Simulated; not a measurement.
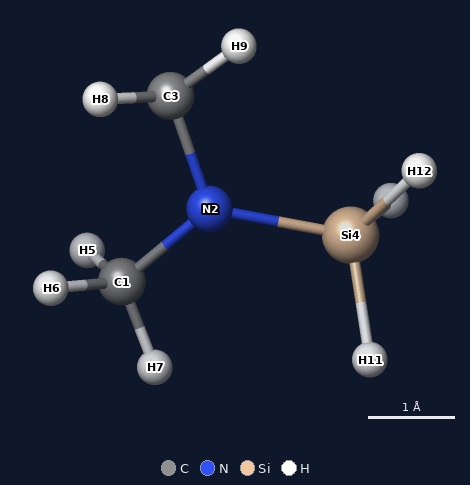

Fig. 1: The starting structure (ball-and-stick view, seen at a tilt; atoms are numbered from 1 in the order of the input).

**Geometry relaxation of C₂H₈NSi**

The run: geometry relaxation of C₂H₈NSi, multiplicity 2. Method and program: B3LYP/def2-SVP, UKS.

Figures and captions count atoms from 1; the log counts them from 0 in places.

Input file
```yaml
crystal:
  periodic: [false, false, false]
  atoms:
    - symbol: C
      position_ang: [-0.853400, 1.051500, -0.567400]
    - symbol: N
      position_ang: [-0.064300, 0.101400, 0.176900]
    - symbol: C
      position_ang: [1.257300, 0.576800, 0.503700]
    - symbol: Si
      position_ang: [-0.404400, -1.580400, 0.101900]
    - symbol: H
      position_ang: [-0.416100, 1.292500, -1.548500]
    - symbol: H
      position_ang: [-0.947500, 1.991500, -0.009400]
    - symbol: H
      position_ang: [-1.860700, 0.663700, -0.735400]
    - symbol: H
      position_ang: [1.197400, 1.509100, 1.079000]
    - symbol: H
      position_ang: [1.787100, -0.156700, 1.115700]
    - symbol: H
      position_ang: [0.068700, -2.275300, -1.137100]
    - symbol: H
      position_ang: [-1.879700, -1.752300, 0.167000]
    - symbol: H
      position_ang: [0.265600, -2.234700, 1.256700]
basis:
  gaussian: {orbitals: def2-SVP}
magnetization: {spin_polarized: true, initial_magnetization: 1}
hamiltonian: {xc: {name: B3LYP}}
relax: {}
```

Launched with:
```bash
dft run job.yaml --threads 1 --pin off --max-ram 3480MiB --events-out events.jsonl --progress --plain --runs-dir runs
```

The program's output
```
The last accepted step is kept in runs//last_step.txt (removed where the run ends without a failure and the disk answers)
Functional definition: B3LYP
  name "B3LYP"
  parameter a0 = 0.2
  parameter ax = 0.72
  parameter ac = 0.81
  exchange = (1 - a0 - ax)*slater_x + ax*b88_x + a0*exact_x
  correlation = (1 - ac)*vwn_rpa_c + ac*lyp_c
1105 factors; integrals over basis functions are off by at most 5.8e-4 eV
mean field evaluation 1: about -11560.4573 eV, gradient 3.3e1 eV
mean field evaluation 2: about -11556.2943 eV, gradient 4.4e1 eV
mean field evaluation 4: about -11565.8153 eV, gradient 2.6e0 eV
mean field evaluation 8: about -11565.8653 eV, gradient 8.9e-2 eV
mean field evaluation 16: about -11565.8654 eV, gradient 3.8e-5 eV
mean field -11565.86538311 eV, -425.0377132042 hartree, gradient 3.8e-5 eV, S^2 0.752600; 0 other end points of the search recorded, 0 dependent functions left out
the calculation of the forces begins
reference -11565.86563413 eV, -425.0377224289 hartree; 21, 20 occupied and 79, 80 virtual orbitals, 1105 factors
relax step   1: F+E_penalty+E_count = -11565.86538311 eV  Δ(F+E_penalty+E_count) = +0.000e0 eV  max|allowed force component| = 1.990e0 eV/Å  Δτ_max = 0.0000 Å  (28 SCF iters, accepted)
these checks for a lower state are left out or cut short: starts, cluster_reference, orbital_swaps, neighbouring_geometries, increment
1105 factors; integrals over basis functions are off by at most 6.1e-4 eV
mean field -11566.07461437 eV, -425.0454023111 hartree, gradient 2.1e-5 eV, S^2 0.752908; 0 other end points of the search recorded, 0 dependent functions left out
the calculation of the forces begins
reference -11566.07486748 eV, -425.0454116126 hartree; 21, 20 occupied and 79, 80 virtual orbitals, 1105 factors
relax step   2: F+E_penalty+E_count = -11566.07461437 eV  Δ(F+E_penalty+E_count) = -2.092e-1 eV  max|allowed force component| = 1.208e0 eV/Å  Δτ_max = 0.1928 Å  (30 SCF iters, accepted)
these checks for a lower state are left out or cut short: starts, cluster_reference, orbital_swaps, neighbouring_geometries, increment
1105 factors; integrals over basis functions are off by at most 6.2e-4 eV
mean field -11566.13819336 eV, -425.0477387961 hartree, gradient 1.7e-5 eV, S^2 0.753019; 0 other end points of the search recorded, 0 dependent functions left out
the calculation of the forces begins
reference -11566.13844613 eV, -425.0477480849 hartree; 21, 20 occupied and 79, 80 virtual orbitals, 1105 factors
relax step   3: F+E_penalty+E_count = -11566.13819336 eV  Δ(F+E_penalty+E_count) = -6.358e-2 eV  max|allowed force component| = 6.331e-1 eV/Å  Δτ_max = 0.0758 Å  (30 SCF iters, accepted)
these checks for a lower state are left out or cut short: starts, cluster_reference, orbital_swaps, neighbouring_geometries, increment
1105 factors; integrals over basis functions are off by at most 6.5e-4 eV
mean field evaluation 32: about -11566.0097 eV, gradient 3.5e0 eV
mean field -11566.14053203 eV, -425.0478247403 hartree, gradient 1.6e-5 eV, S^2 0.753200; 0 other end points of the search recorded, 0 dependent functions left out
the calculation of the forces begins
reference -11566.14078481 eV, -425.0478340300 hartree; 21, 20 occupied and 79, 80 virtual orbitals, 1105 factors
relax step   4: F+E_penalty+E_count = -11566.14053203 eV  Δ(F+E_penalty+E_count) = -2.339e-3 eV  max|allowed force component| = 2.680e-1 eV/Å  Δτ_max = 0.1771 Å  (30 SCF iters, accepted)
these checks for a lower state are left out or cut short: starts, cluster_reference, orbital_swaps, neighbouring_geometries, increment
1105 factors; integrals over basis functions are off by at most 6.3e-4 eV
mean field -11566.15282808 eV, -425.0482766118 hartree, gradient 7.5e-5 eV, S^2 0.753129; 0 other end points of the search recorded, 0 dependent functions left out
the calculation of the forces begins
reference -11566.15308124 eV, -425.0482859153 hartree; 21, 20 occupied and 79, 80 virtual orbitals, 1105 factors
relax step   5: F+E_penalty+E_count = -11566.15282808 eV  Δ(F+E_penalty+E_count) = -1.230e-2 eV  max|allowed force component| = 8.836e-2 eV/Å  Δτ_max = 0.0710 Å  (28 SCF iters, accepted)
these checks for a lower state are left out or cut short: starts, cluster_reference, orbital_swaps, neighbouring_geometries, increment
1105 factors; integrals over basis functions are off by at most 6.3e-4 eV
mean field -11566.15357193 eV, -425.0483039479 hartree, gradient 1.9e-5 eV, S^2 0.753130; 0 other end points of the search recorded, 0 dependent functions left out
the calculation of the forces begins
reference -11566.15382491 eV, -425.0483132448 hartree; 21, 20 occupied and 79, 80 virtual orbitals, 1105 factors
relax step   6: F+E_penalty+E_count = -11566.15357193 eV  Δ(F+E_penalty+E_count) = -7.439e-4 eV  max|allowed force component| = 1.493e-2 eV/Å  Δτ_max = 0.0100 Å  (25 SCF iters, accepted)
these checks for a lower state are left out or cut short: starts, cluster_reference, orbital_swaps, neighbouring_geometries, increment
1105 factors; integrals over basis functions are off by at most 6.2e-4 eV
mean field -11566.15409332 eV, -425.0483231086 hartree, gradient 7.1e-5 eV, S^2 0.753134; 0 other end points of the search recorded, 0 dependent functions left out
the calculation of the forces begins
reference -11566.15434617 eV, -425.0483324009 hartree; 21, 20 occupied and 79, 80 virtual orbitals, 1105 factors
relax step   7: F+E_penalty+E_count = -11566.15409332 eV  Δ(F+E_penalty+E_count) = -5.214e-4 eV  max|allowed force component| = 2.388e-2 eV/Å  Δτ_max = 0.0385 Å  (28 SCF iters, accepted)
these checks for a lower state are left out or cut short: starts, cluster_reference, orbital_swaps, neighbouring_geometries, increment
1105 factors; integrals over basis functions are off by at most 6.2e-4 eV
mean field -11566.15429152 eV, -425.0483303923 hartree, gradient 7.1e-5 eV, S^2 0.753134; 0 other end points of the search recorded, 0 dependent functions left out
the calculation of the forces begins
reference -11566.15454416 eV, -425.0483396768 hartree; 21, 20 occupied and 79, 80 virtual orbitals, 1105 factors
relax step   8: F+E_penalty+E_count = -11566.15429152 eV  Δ(F+E_penalty+E_count) = -1.982e-4 eV  max|allowed force component| = 1.456e-2 eV/Å  Δτ_max = 0.0374 Å  (28 SCF iters, accepted)
these checks for a lower state are left out or cut short: starts, cluster_reference, orbital_swaps, neighbouring_geometries, increment
1105 factors; integrals over basis functions are off by at most 6.2e-4 eV
mean field evaluation 64: about -11566.1543 eV, gradient 1.2e-5 eV
mean field -11566.15434135 eV, -425.0483322236 hartree, gradient 1.2e-5 eV, S^2 0.753129; 0 other end points of the search recorded, 0 dependent functions left out
the calculation of the forces begins
reference -11566.15459395 eV, -425.0483415066 hartree; 21, 20 occupied and 79, 80 virtual orbitals, 1105 factors
relax step   9: F+E_penalty+E_count = -11566.15434135 eV  Δ(F+E_penalty+E_count) = -4.983e-5 eV  max|allowed force component| = 9.598e-3 eV/Å  Δτ_max = 0.0118 Å  (25 SCF iters, accepted)
```

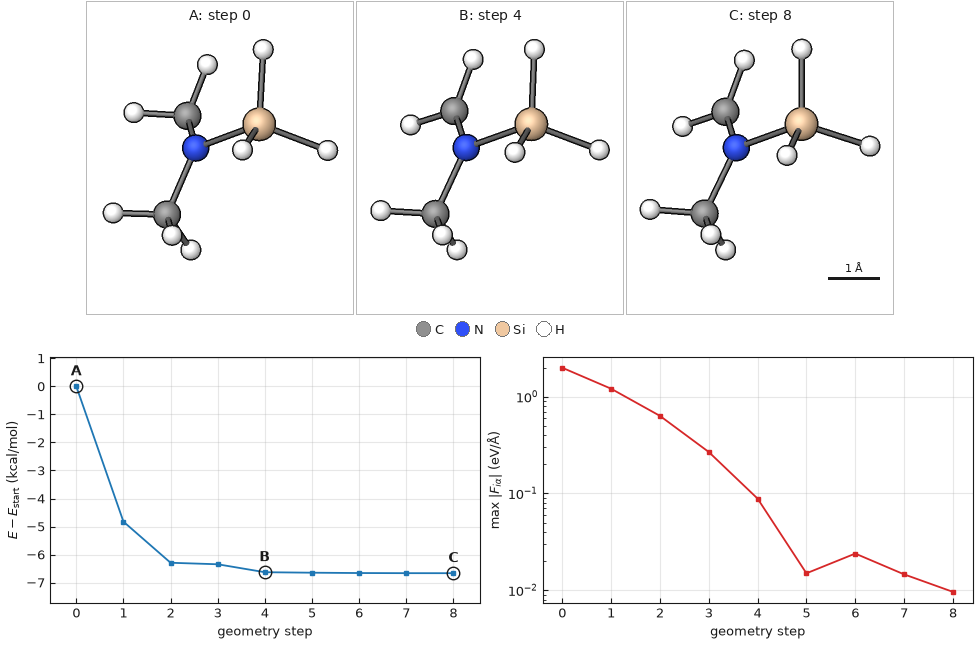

Fig. 2: Frames of the relaxation (ball-and-stick view, seen at a tilt) above the curves, on which the letters mark them (the first geometry is step 0 here and step 1 in the log).

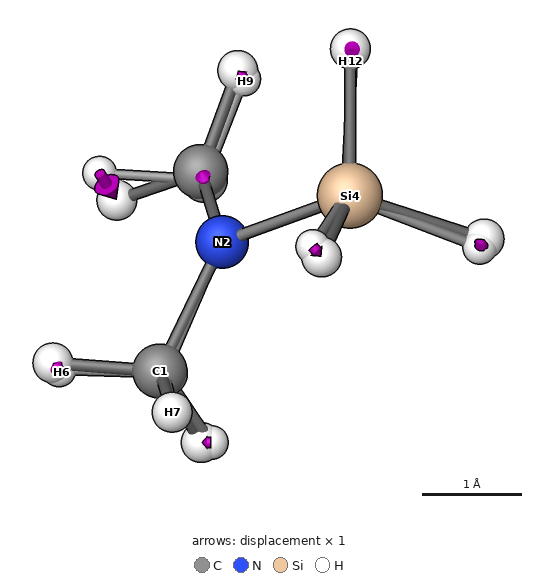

Fig. 3: Start (faint) and end (solid) with the displacements as pink arrows, at true length (ball-and-stick view, seen at a tilt). The two geometries are laid on each other by the best rigid fit. After 8 geometry steps the energy has fallen by 6.66 kcal/mol. Largest force component: 2 eV/Å at the start, 0.0096 eV/Å at the end. H8 moves most after the best rigid fit: 0.42 Å. Largest moves by element: H 0.42 Å, C 0.13 Å, Si 0.05 Å, N 0.02 Å. Among the contacts that change: N2–C3 1.442 → 1.391 Å, N2–Si4 1.717 → 1.761 Å, C1–N2 1.442 → 1.456 Å, C1–H7 1.092 → 1.100 Å. Among the angles that change: H8–C3–H9 107.7° → 119.2°, N2–C3–H8 110.4° → 117.8°, C1–N2–C3 113.7° → 116.7°. (Atoms are counted from 1 in the order of the input.)

```
1105 factors; integrals over basis functions are off by at most 6.2e-4 eV
mean field -11566.15434135 eV, -425.0483322236 hartree, gradient 1.2e-5 eV, S^2 0.753129; 1 other end points of the search recorded, 0 dependent functions left out
the calculation of the forces begins
reference -11566.15459395 eV, -425.0483415066 hartree; 21, 20 occupied and 79, 80 virtual orbitals, 1105 factors
Total energy: -11566.15459395 eV, -425.0483415066 hartree
Atom 0 at    -0.876989     1.071627    -0.518184 Å, force     0.003313    -0.004004     0.003263 eV/Å
Atom 1 at    -0.048530     0.093755     0.172932 Å, force    -0.000778     0.004311    -0.004656 eV/Å
Atom 2 at     1.197004     0.529680     0.611895 Å, force    -0.000973    -0.003020    -0.002360 eV/Å
Atom 3 at    -0.405847    -1.628155     0.084680 Å, force     0.006100    -0.002741     0.005494 eV/Å
Atom 4 at    -0.444976     1.375869    -1.490931 Å, force     0.001181     0.001222     0.000041 eV/Å
Atom 5 at    -0.988172     1.982058     0.097630 Å, force    -0.001960     0.002552     0.001080 eV/Å
Atom 6 at    -1.882727     0.665771    -0.702615 Å, force    -0.001394    -0.001506    -0.001329 eV/Å
Atom 7 at     1.356294     1.606694     0.705402 Å, force     0.001204     0.002279     0.002503 eV/Å
Atom 8 at     1.792886    -0.152524     1.222015 Å, force    -0.001773     0.000012    -0.001661 eV/Å
Atom 9 at     0.187025    -2.305962    -1.112152 Å, force    -0.009598     0.001493     0.002262 eV/Å
Atom 10 at    -1.887658    -1.774822     0.027747 Å, force     0.007629    -0.001709    -0.004391 eV/Å
Atom 11 at     0.151691    -2.276891     1.304681 Å, force    -0.002950     0.001111    -0.000246 eV/Å
Dipole moment:    -0.176974     0.081665    -0.046311 e Å
```

Trajectory as extended XYZ (Å, eV, eV/Å), 9 frames, from step=1 to step=9
```
12
Properties=species:S:1:pos:R:3:forces:R:3 step=1 energy=-11565.86538
C    -0.8534    1.0515   -0.5674   -0.3366   0.2237  -0.1044
N    -0.0643    0.1014    0.1769    1.9898   1.3095  -0.1801
C     1.2573    0.5768    0.5037   -1.9462  -0.8467   1.1288
Si   -0.4044   -1.5804    0.1019   -0.1149  -1.2079  -0.0465
H    -0.4161    1.2925   -1.5485    0.0794   0.0086  -0.1331
H    -0.9475    1.9915   -0.0094   -0.0264   0.2419   0.1198
H    -1.8607    0.6637   -0.7354   -0.3109  -0.0649  -0.0446
H     1.1974    1.5091    1.0790    0.2613   0.6262  -0.5125
H     1.7871   -0.1567    1.1157    0.4884  -0.3085  -0.2565
H     0.0687   -2.2753   -1.1371    0.0089   0.0334  -0.0600
H    -1.8797   -1.7523    0.1670   -0.0840   0.0088   0.0290
H     0.2656   -2.2347    1.2567   -0.0087  -0.0241   0.0600
12
Properties=species:S:1:pos:R:3:forces:R:3 step=2 energy=-11566.07461
C    -0.8590    1.0587   -0.5600   -0.0340   0.0480  -0.0615
N    -0.0476    0.0841    0.1506    1.2081   0.8316   0.3246
C     1.2276    0.5407    0.5900   -1.0250   0.7895   0.4672
Si   -0.4045   -1.6148    0.0834   -0.1272  -0.5724  -0.0222
H    -0.4307    1.3193   -1.5441    0.0199   0.0213  -0.0549
H    -0.9436    1.9927    0.0208    0.0127   0.0247   0.0584
H    -1.8762    0.6767   -0.7251   -0.0529  -0.0528   0.0142
H     1.2499    1.6260    0.9349    0.0587  -1.1231  -0.5317
H     1.8022   -0.1608    1.2116   -0.0504   0.0306  -0.1831
H     0.0667   -2.2975   -1.1645    0.0040   0.0125   0.0062
H    -1.8849   -1.7702    0.1548   -0.0245  -0.0047  -0.0134
H     0.2501   -2.2678    1.2506    0.0106  -0.0053  -0.0039
12
Properties=species:S:1:pos:R:3:forces:R:3 step=3 energy=-11566.13819
C    -0.8562    1.0659   -0.5547   -0.0453  -0.0395  -0.0060
N    -0.0410    0.0895    0.1553    0.2626   0.2802   0.0745
C     1.1973    0.5396    0.6205   -0.1205   0.5158   0.2310
Si   -0.4034   -1.6232    0.0843   -0.0899  -0.2205  -0.0298
H    -0.4246    1.3392   -1.5359    0.0121   0.0042  -0.0088
H    -0.9493    1.9930    0.0384    0.0059  -0.0085   0.0161
H    -1.8706    0.6740   -0.7252    0.0027  -0.0066   0.0029
H     1.2712    1.6264    0.8621    0.0050  -0.6331  -0.1919
H     1.7880   -0.1592    1.2249   -0.0496   0.0710  -0.0842
H     0.0738   -2.3013   -1.1635    0.0126   0.0185   0.0038
H    -1.8854   -1.7781    0.1460    0.0041   0.0053  -0.0074
H     0.2503   -2.2788    1.2509    0.0005   0.0133  -0.0003
12
Properties=species:S:1:pos:R:3:forces:R:3 step=4 energy=-11566.14053
C    -0.8787    1.0470   -0.5344    0.0985   0.1538   0.0823
N    -0.0327    0.0998    0.1790   -0.1307  -0.1497  -0.0270
C     1.2044    0.5295    0.6453   -0.0538   0.2680  -0.1158
Si   -0.4043   -1.6197    0.0800    0.0552   0.1730   0.0691
H    -0.4344    1.3576   -1.5002   -0.0234   0.0176   0.0087
H    -1.0335    1.9590    0.0749    0.0156  -0.0476  -0.0595
H    -1.8709    0.6087   -0.7391    0.1228   0.0286   0.0358
H     1.3881    1.6079    0.7304   -0.0722  -0.1479  -0.0201
H     1.7742   -0.1599    1.2668    0.0658  -0.0410   0.0600
H     0.1219   -2.2648   -1.1669   -0.0326  -0.0557   0.0612
H    -1.8909   -1.7054    0.0928   -0.0049  -0.1470  -0.0179
H     0.2068   -2.2727    1.2746   -0.0403  -0.0520  -0.0768
12
Properties=species:S:1:pos:R:3:forces:R:3 step=5 energy=-11566.15283
C    -0.8655    1.0644   -0.5374    0.0057   0.0389   0.0185
N    -0.0404    0.0988    0.1744   -0.0809  -0.0884  -0.0155
C     1.1952    0.5391    0.6354    0.0224   0.0697   0.0035
Si   -0.4091   -1.6226    0.0836    0.0128  -0.0097   0.0119
H    -0.4223    1.3606   -1.5079   -0.0069   0.0023   0.0076
H    -0.9918    1.9818    0.0672    0.0043  -0.0246  -0.0167
H    -1.8671    0.6492   -0.7306    0.0271   0.0158   0.0033
H     1.3414    1.6176    0.7560   -0.0215  -0.0619  -0.0190
H     1.7808   -0.1470    1.2505    0.0128  -0.0014   0.0055
H     0.1071   -2.2907   -1.1540    0.0025   0.0186   0.0009
H    -1.8931   -1.7754    0.1045    0.0304   0.0222  -0.0013
H     0.2148   -2.2888    1.2614   -0.0086   0.0184   0.0012
12
Properties=species:S:1:pos:R:3:forces:R:3 step=6 energy=-11566.15357
C    -0.8650    1.0649   -0.5355    0.0016   0.0047   0.0063
N    -0.0444    0.0944    0.1750   -0.0149   0.0019  -0.0053
C     1.1923    0.5370    0.6326    0.0143   0.0013   0.0104
Si   -0.4077   -1.6261    0.0842   -0.0104   0.0031   0.0008
H    -0.4206    1.3619   -1.5049    0.0018  -0.0017   0.0005
H    -0.9876    1.9809    0.0701    0.0017  -0.0030   0.0039
H    -1.8674    0.6551   -0.7302   -0.0042   0.0002  -0.0021
H     1.3350    1.6150    0.7487   -0.0023  -0.0131  -0.0078
H     1.7819   -0.1459    1.2485   -0.0025   0.0079  -0.0064
H     0.1122   -2.2886   -1.1543    0.0066  -0.0023   0.0074
H    -1.8909   -1.7752    0.1019    0.0084   0.0005  -0.0045
H     0.2120   -2.2862    1.2668    0.0000   0.0004  -0.0033
12
Properties=species:S:1:pos:R:3:forces:R:3 step=7 energy=-11566.15409
C    -0.8704    1.0675   -0.5271   -0.0029   0.0069   0.0029
N    -0.0473    0.0940    0.1764   -0.0033   0.0122  -0.0117
C     1.1939    0.5338    0.6246   -0.0014  -0.0042  -0.0015
Si   -0.4076   -1.6268    0.0833    0.0239  -0.0097   0.0212
H    -0.4317    1.3650   -1.4991   -0.0006  -0.0006   0.0045
H    -0.9857    1.9824    0.0816   -0.0017  -0.0042  -0.0024
H    -1.8753    0.6605   -0.7157    0.0040   0.0030   0.0004
H     1.3458    1.6114    0.7262   -0.0022  -0.0010  -0.0025
H     1.7858   -0.1470    1.2399    0.0014  -0.0038   0.0000
H     0.1456   -2.2961   -1.1367    0.0007   0.0013  -0.0021
H    -1.8895   -1.7753    0.0673   -0.0105  -0.0009  -0.0035
H     0.1863   -2.2823    1.2823   -0.0072   0.0010  -0.0053
12
Properties=species:S:1:pos:R:3:forces:R:3 step=8 energy=-11566.15429
C    -0.8759    1.0703   -0.5190   -0.0006  -0.0006   0.0029
N    -0.0485    0.0940    0.1758   -0.0028   0.0027  -0.0108
C     1.1965    0.5310    0.6153   -0.0007   0.0045  -0.0047
Si   -0.4053   -1.6279    0.0846    0.0013  -0.0105   0.0043
H    -0.4433    1.3712   -1.4927    0.0000   0.0003   0.0040
H    -0.9864    1.9828    0.0941   -0.0021  -0.0014  -0.0022
H    -1.8822    0.6647   -0.7026    0.0057   0.0007   0.0007
H     1.3560    1.6083    0.7057   -0.0006  -0.0014   0.0027
H     1.7914   -0.1494    1.2279    0.0018  -0.0053   0.0020
H     0.1778   -2.3030   -1.1189    0.0023   0.0041   0.0114
H    -1.8869   -1.7751    0.0313    0.0001   0.0004   0.0042
H     0.1568   -2.2798    1.3017   -0.0045   0.0065  -0.0146
12
Properties=species:S:1:pos:R:3:forces:R:3 step=9 energy=-11566.15434
C    -0.8770    1.0716   -0.5182    0.0033  -0.0040   0.0033
N    -0.0485    0.0938    0.1729   -0.0008   0.0043  -0.0047
C     1.1970    0.5297    0.6119   -0.0010  -0.0030  -0.0024
Si   -0.4058   -1.6282    0.0847    0.0061  -0.0027   0.0055
H    -0.4450    1.3759   -1.4909    0.0012   0.0012   0.0000
H    -0.9882    1.9821    0.0976   -0.0020   0.0026   0.0011
H    -1.8827    0.6658   -0.7026   -0.0014  -0.0015  -0.0013
H     1.3563    1.6067    0.7054    0.0012   0.0023   0.0025
H     1.7929   -0.1525    1.2220   -0.0018   0.0000  -0.0017
H     0.1870   -2.3060   -1.1122   -0.0096   0.0015   0.0023
H    -1.8877   -1.7748    0.0277    0.0076  -0.0017  -0.0044
H     0.1517   -2.2769    1.3047   -0.0029   0.0011  -0.0002
```

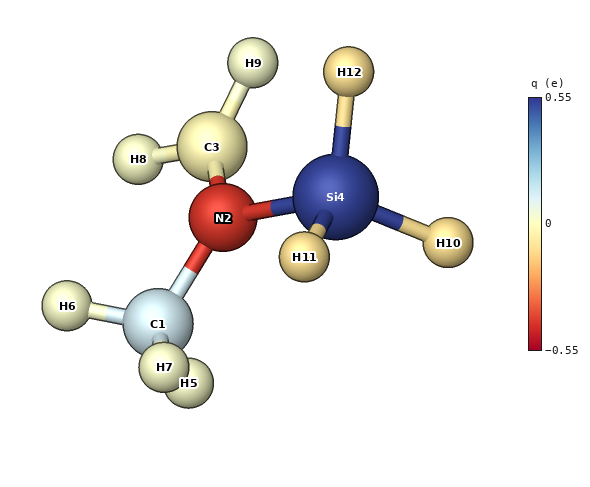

Fig. 4: Mulliken charges, as the colour of each atom (ball-and-stick view, seen at a tilt; atoms are numbered from 1 in the order of the input). By element: C −0.03 to +0.13, N −0.42, Si +0.52 and H −0.10 to +0.02 e.

Key numbers

| quantity | value |
| --- | --- |
| outcome | converged |
| total energy | −425.048342 hartree |
| basis functions | 100 |
| largest force | 0.010 eV/Å |
| ⟨S²⟩ | 0.753 |
| SCF solution under orbital rotations | stable |
| dipole moment | 0.96 D |
| hardware | 1 thread of Arm Neoverse V1, 24 GiB of memory available, shared host |
| wall time | 66 s |
| peak memory | 0.27 GiB |
